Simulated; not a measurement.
CH6BFSi

The calculation's input:

```
crystal:
  periodic: [false, false, false]
  atoms:
    - { symbol: C, position_ang: [-0.1888, 1.0089, -1.0734] }
    - { symbol: B, position_ang: [0.4332, -0.2574, -0.493] }
    - { symbol: F, position_ang: [1.3706, -0.9889, -1.2878] }
    - { symbol: Si, position_ang: [0.0399, -0.861, 1.283] }
    - { symbol: H, position_ang: [-0.0016, 1.9131, -0.4504] }
    - { symbol: H, position_ang: [0.1538, 1.263, -2.1066] }
    - { symbol: H, position_ang: [-1.3102, 0.9172, -1.1308] }
    - { symbol: H, position_ang: [1.30378, -0.90371, 2.04947] }
    - { symbol: H, position_ang: [-0.49413, -2.30536, 1.23049] }
    - { symbol: H, position_ang: [-0.91869, -0.05852, 1.97433] }
basis:
  gaussian: { orbitals: cc-pVDZ }
hamiltonian:
  xc: blyp
relax:
  f_tol: 0.015
  max_steps: 40
output:
  orbitals: {}
```

Command:

```sh
dft run input.yaml --threads 1 --pin off --max-ram 2048MiB --backend cpu --events-out ev --progress --plain --runs-dir out
```

The fields are those of the relaxed geometry.

These are results of RKS BLYP/cc-pVDZ, not measurements.

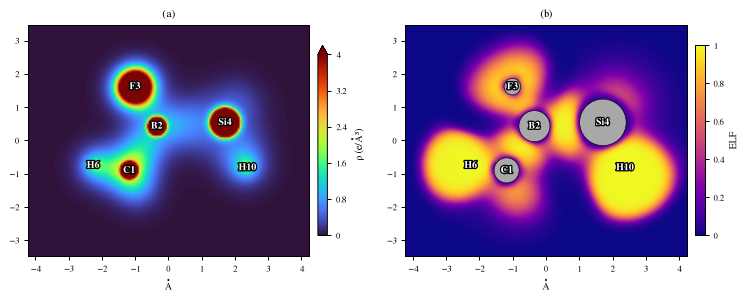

Figure 1. (a) total electron density; (b) ELF on the plane of atoms C1, B2 and Si4. Grey discs cover the atomic cores in the ELF map.

What does the map show?

The plane passes through C, B, F, Si and H nuclei. B–F (1.36 Å): the density is about 1.9 e/Å³ at the midpoint; the ELF peaks at about 0.85 between the atoms; a polar covalent bond. C–B (1.57 Å): ρ is about 1.4 e/Å³ halfway; the ELF peaks at about 1 between the atoms (a covalent bond). Si–B (2.06 Å): ρ is about 0.75 e/Å³ halfway; the ELF peaks at about 1 between the atoms, as expected for localised, covalent bonding. C–H (1.11 Å): the density is about 1.8 e/Å³ at the midpoint; the ELF climbs to about 1 towards the hydrogen, as it does in any bond to H (a covalent bond by its length). Si–H (1.51 Å): ρ is about 0.71 e/Å³ halfway; the ELF climbs to about 1 towards the hydrogen. The ELF also peaks beside F3, away from the bonds: lone-pair regions.

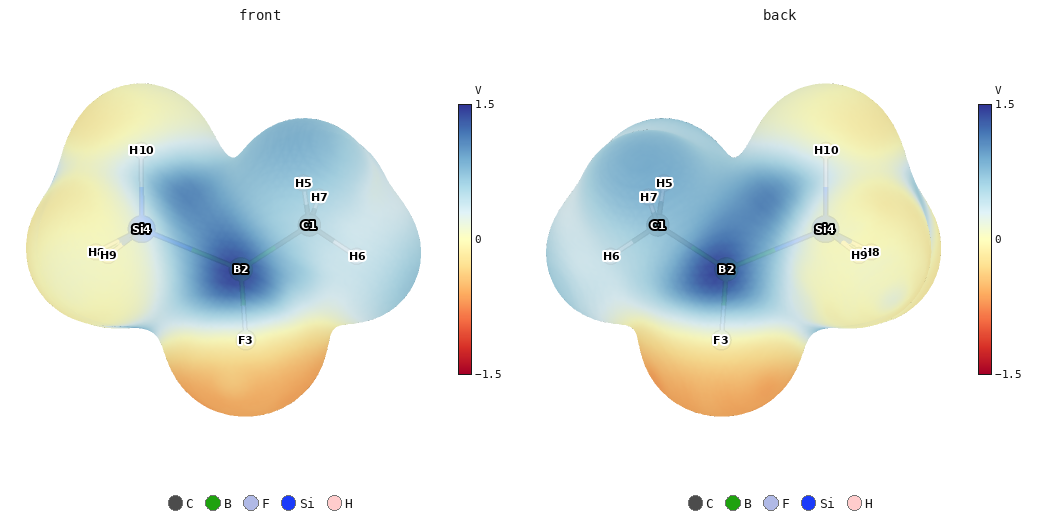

Figure 2. The electrostatic potential painted on the density surface at 0.002 e/bohr³, seen from the front and from behind; red is negative and blue positive.

Where is the surface potential most negative and most positive?

The most negative region (about −0.6 V, or −14 kcal/mol for a unit charge) lies over F3, the most positive (about +1.4 V, or +32 kcal/mol for a unit charge) over B2.

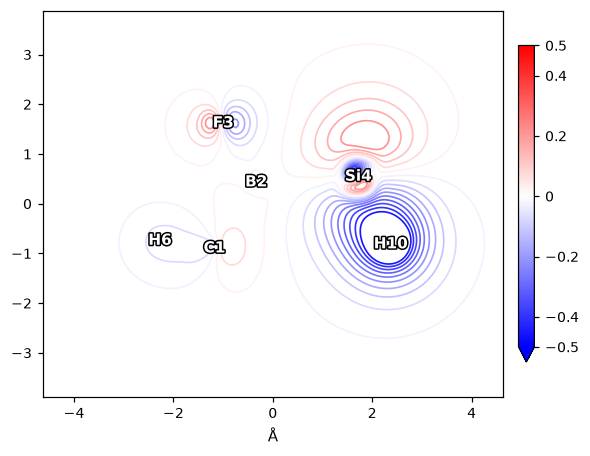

Figure 3. The HOMO−1 on the plane of atoms B2, Si4 and H10 (values in Å⁻³ᐟ²; the overall sign is arbitrary).

Describe this orbital and give its energy.

Its weight (Hirshfeld) is mainly on Si4 (about 40 %), H10 (about 35 %), H9 (about 10 %) and H8 (about 10 %). Its energy is −8.04 eV.

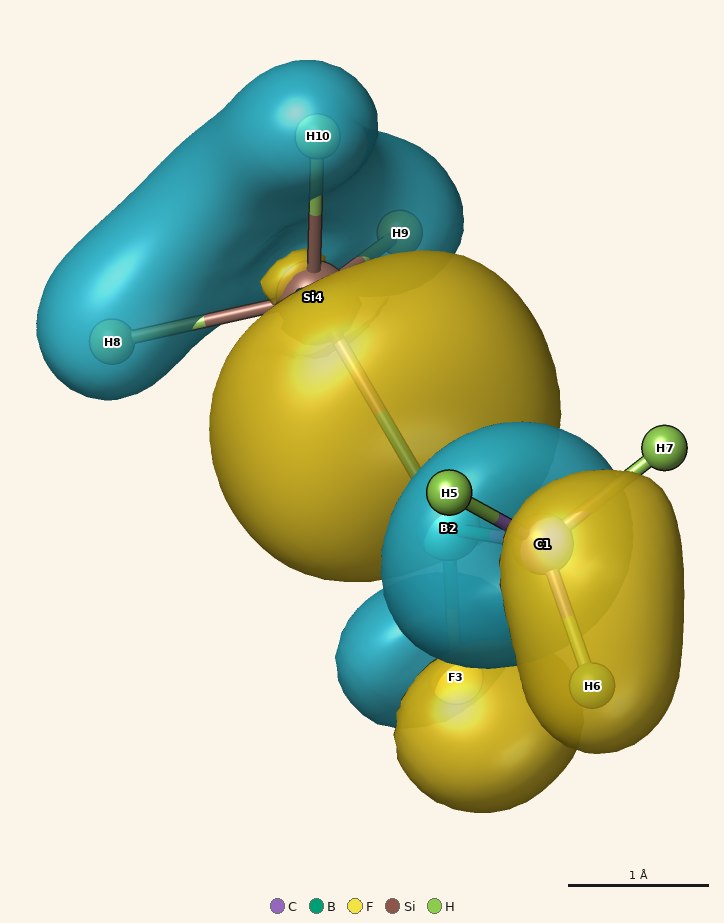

Figure 4. One frontier orbital at ±0.1 Å⁻³ᐟ² (yellow and cyan are the two phases), seen at an oblique angle.

Which orbital is it: HOMO or LUMO?

The HOMO, at −6.46 eV. By Hirshfeld shares it lies mainly on Si4 (about 30 %), B2 (about 25 %), F3 (about 15 %) and C1 (about 15 %).

The BLYP/cc-pVDZ relaxation behind this (10 atoms in its input) needed 34 s of wall time on one thread of Arm Neoverse N1, with a peak memory of 0.14 GiB. The host was shared, and the program was a development build.
